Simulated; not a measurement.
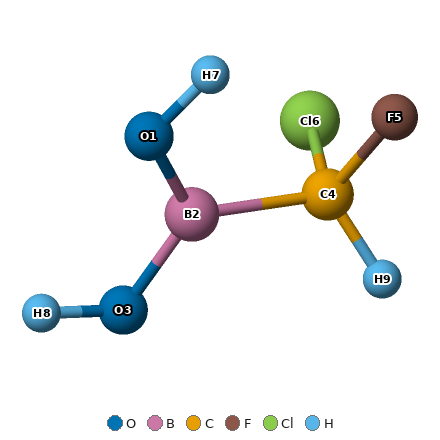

The system is CH₃BClFO₂, SMILES OB(O)C(F)Cl; the picture shows the reference structure. The first coordinate is: dihedral C4–B2–O3–H8; the second: dihedral O1–B2–C4–F5. Nothing is relaxed (all other coordinates rigid). Grid: 18 × 18 points. Points are written as (first, second). All energies are given in eV relative to the lowest grid point. The calculation used RKS B3LYP-D4/def2-SVP.

Its coordinates:

```xyz
9

O     1.4608   -0.6416   -0.3366
B     0.2129   -0.4953    0.1730
O    -0.2942   -1.3573    1.0820
C    -0.6990    0.7230   -0.3123
F    -0.1813    1.2549   -1.4745
Cl   -0.6492    1.9836    0.9864
H     1.6625    0.0345   -0.9991
H     0.3377   -2.0418    1.3406
H    -1.7617    0.4937   -0.4767
```

Range: dihedral C4–B2–O3–H8 from −180 to 160°; dihedral O1–B2–C4–F5 from −180 to 160°.

Question: What landscape does the calculation give?

Answer: The lowest grid point is at (−180°, 20°). Higher local minima lie near (0°, −180°) (0.12 eV above the lowest at that grid point); (−20°, 0°) (0.13 eV above the lowest at that grid point). The highest grid point, (100°, −60°), lies 0.77 eV above the lowest. Round the minimum the two coordinates are weakly coupled (coupling −0.08 in units of the two stiffnesses). At the lowest point F5···H7 is 2.28 Å, a hydrogen-bond distance.

```
dihedral O1–B2–C4–F5 ↓, dihedral C4–B2–O3–H8 →  −180  −140  −100   −60   −20    20    60   100   140
                                           140  0.11  0.30  0.58  0.51  0.25  0.19  0.43  0.52  0.27
                                           100  0.09  0.30  0.58  0.52  0.29  0.28  0.49  0.53  0.25
                                            60  0.06  0.25  0.54  0.50  0.29  0.29  0.50  0.55  0.26
                                            20  0.00  0.16  0.41  0.36  0.18  0.21  0.42  0.47  0.20
                                           −20  0.09  0.28  0.50  0.37  0.14  0.23  0.51  0.56  0.27
                                           −60  0.28  0.47  0.74  0.61  0.29  0.32  0.65  0.77  0.48
                                          −100  0.27  0.43  0.69  0.62  0.34  0.28  0.56  0.70  0.47
                                          −140  0.19  0.37  0.61  0.50  0.24  0.26  0.51  0.60  0.35
                                          −180  0.14  0.34  0.60  0.49  0.18  0.18  0.47  0.57  0.30
```

The table holds every second grid line.

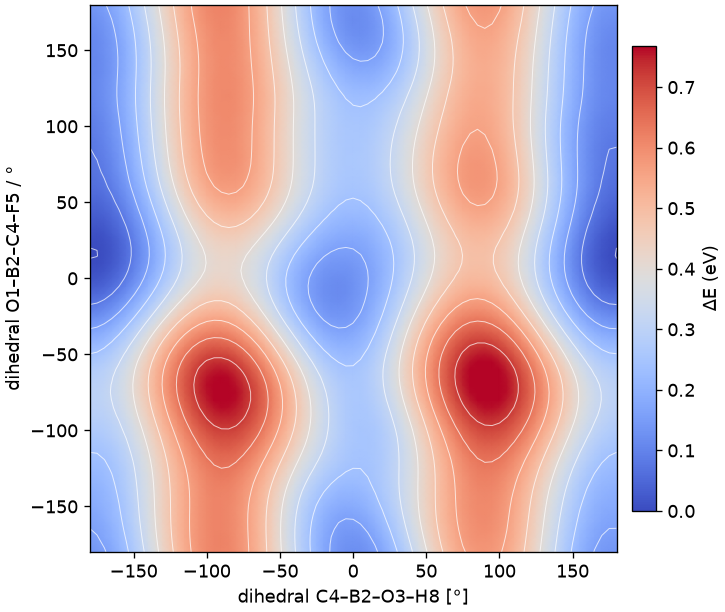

In the figure: a smooth colour map with a few white contour lines. Between grid points the surface is interpolated.

Each point was launched as `dft run input.yaml --threads 1 --pin off --max-ram 2560MiB --backend cpu --events-out ev --progress --plain --runs-dir out`. Time for the 324 points that were run: 26 min on 1 thread of Arm Neoverse V1 (shared host).
